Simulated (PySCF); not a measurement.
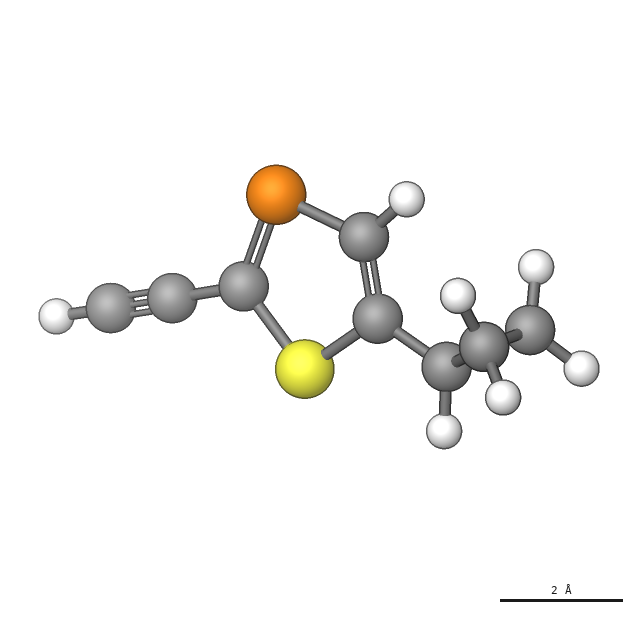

The picture shows a molecular structure as a ball-and-stick model. Colours: carbon grey, phosphorus orange, sulfur yellow, hydrogen white.

Computed geometry: PBE0-D3(BJ)/def2-SVP optimisation. No frequency run is at hand to confirm it as a minimum.

Which formula does it have?

Answer. C8H7PS, 17 atoms: 8 carbon, 7 hydrogen, 1 phosphorus and 1 sulfur.

Give a SMILES string for it.

Answer. C#Cc1pcc(C2CC2)s1

How many bonds of each kind are drawn?

Answer. 7 C–C, 7 C–H, 2 C–P, 2 C–S.

The parts below concern this one geometry. Atoms keep their numbers from picture to picture.

### Shape

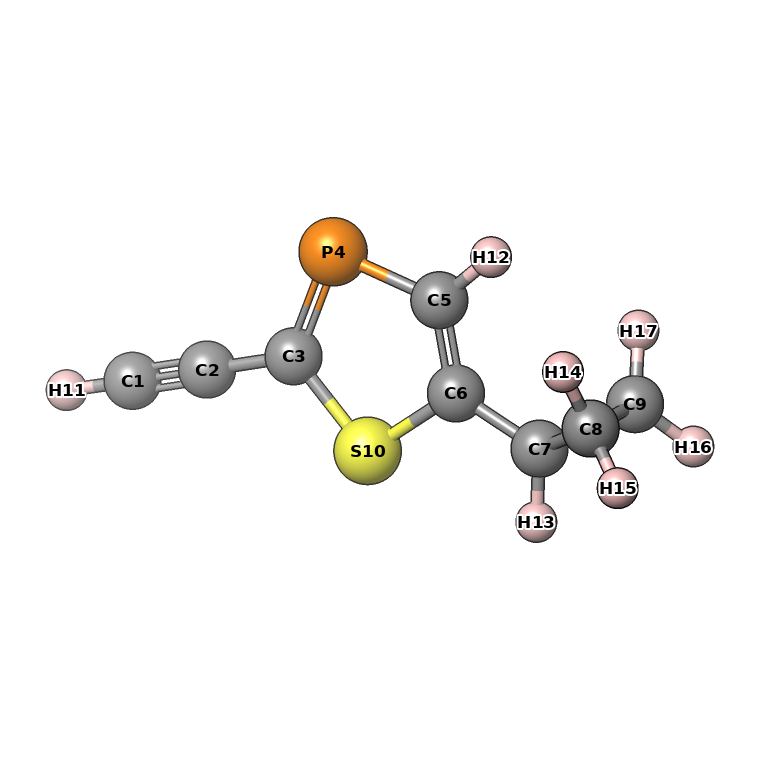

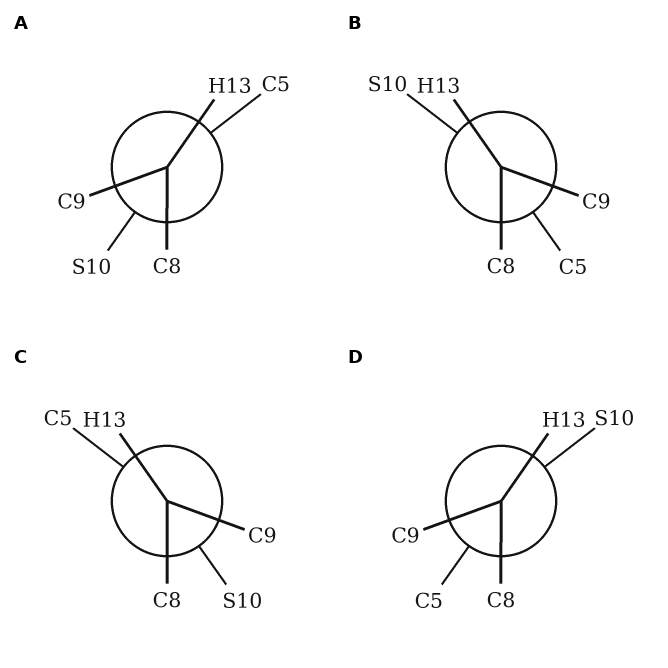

Atoms fade into the background with distance from the viewer. Bonds that would overlap in a projection are set slightly apart. No frequency run is at hand to confirm it as a minimum.

Which Newman projection shows the view along C7–C6, with C7 in front?

Answer. D. The torsion angle C8–C7–C6–S10 is −145°, anticlinal.

### NMR shielding

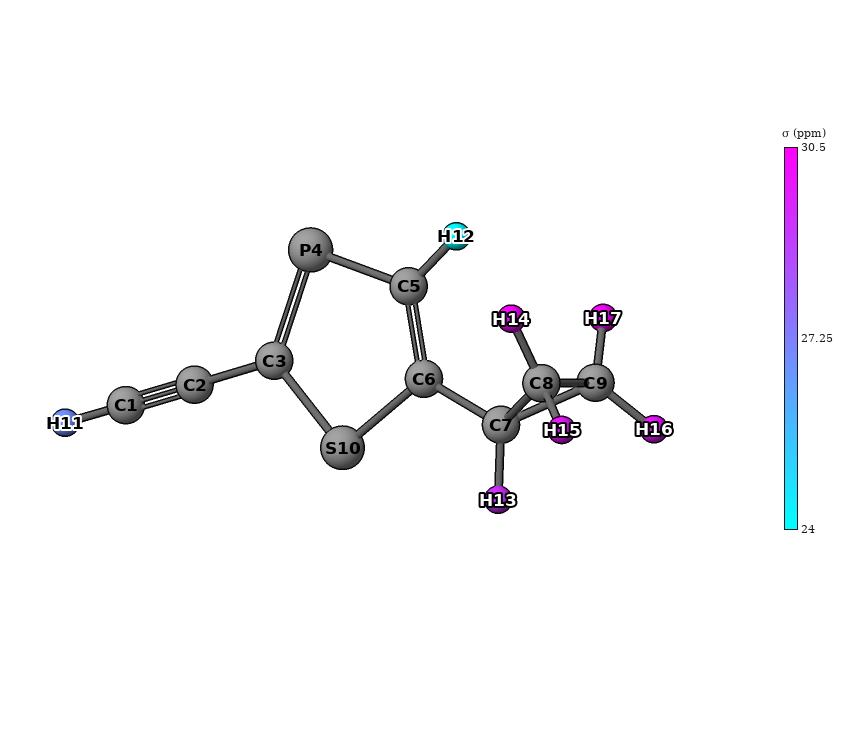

Atoms are coloured by their isotropic NMR shieldings (H only, the others grey). No frequency run is at hand to confirm it as a minimum. Properties computed with GIAO PBE0/pcSseg-1 NMR shielding, non-relativistic, IEF-PCM cyclohexane (PySCF 2.14.0).

Give the isotropic NMR shieldings of the H atoms atom by atom.

| atom | σ (ppm) |
| --- | --- |
| H11 | 26.84 |
| H12 | 24.11 |
| H13 | 29.21 |
| H14 | 30.32 |
| H15 | 29.96 |
| H16 | 29.96 |
| H17 | 30.30 |

### Electronic properties

No frequency run is at hand to confirm it as a minimum. Level of theory: CAM-B3LYP/def2-SVPD in chloroform (IEF-PCM) (PySCF 2.14.0). Excitations: vertical, linear response.

Predict the main results.

- dipole moment: 3.33 D
- HOMO energy (Kohn–Sham orbital): −7.48 eV
- LUMO energy (Kohn–Sham orbital): −0.93 eV
- HOMO–LUMO gap: 6.55 eV
- mean static polarisability: 183.5 bohr³
- lowest vertical singlet excitation: 3.94 eV
- its oscillator strength: 0.342

### Charges

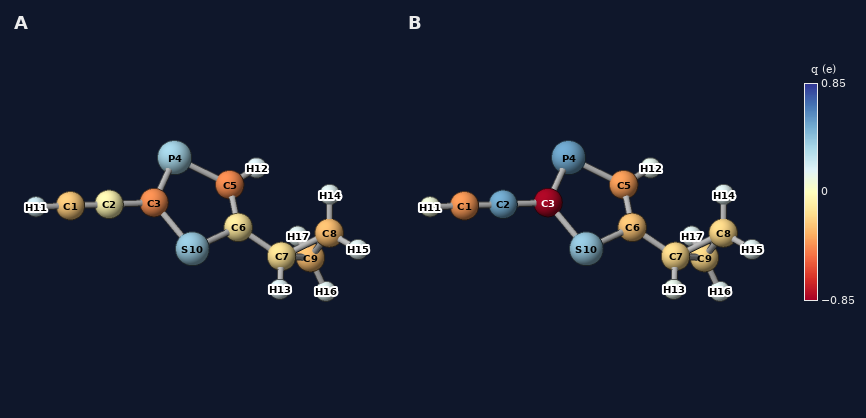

Atomic charges of one calculation by 2 schemes, on one colour scale. No frequency run is at hand to confirm it as a minimum. Computed with PBE0/pcSseg-1 in chloroform (IEF-PCM) (PySCF 2.14.0).

The schemes are IAO, Mulliken. Which panel shows which?

Answer. A IAO, B Mulliken.

List the charges (e), one line for each set of equivalent atoms.

```tsv
atom	IAO	Mulliken
C1	−0.24	−0.39
C2	−0.04	0.51
C3	−0.42	−0.82
P4	0.36	0.52
C5	−0.42	−0.37
C6	−0.11	−0.26
C7	−0.15	−0.18
C8, C9	−0.28	−0.19
S10	0.39	0.40
H11	0.22	0.09
H12	0.17	0.14
H13	0.16	0.13
H14, H17	0.15	0.15
H15, H16	0.16	0.15
```

Mulliken values depend strongly on the basis set and can even reverse the polarity of a bond.

Wall time of the runs with 17 atoms in the input: PBE0/pcSseg-1 NMR shielding (2 runs), 34 to 41 s each; TDDFT CAM-B3LYP/def2-SVPD, 68 s; PBE0-D3(BJ)/def2-SVP geometry optimisation, 2.1 min. They ran on one thread of Arm Neoverse V2. The times give a sense of scale, and aren't a controlled comparison. The hosts were shared with other jobs.
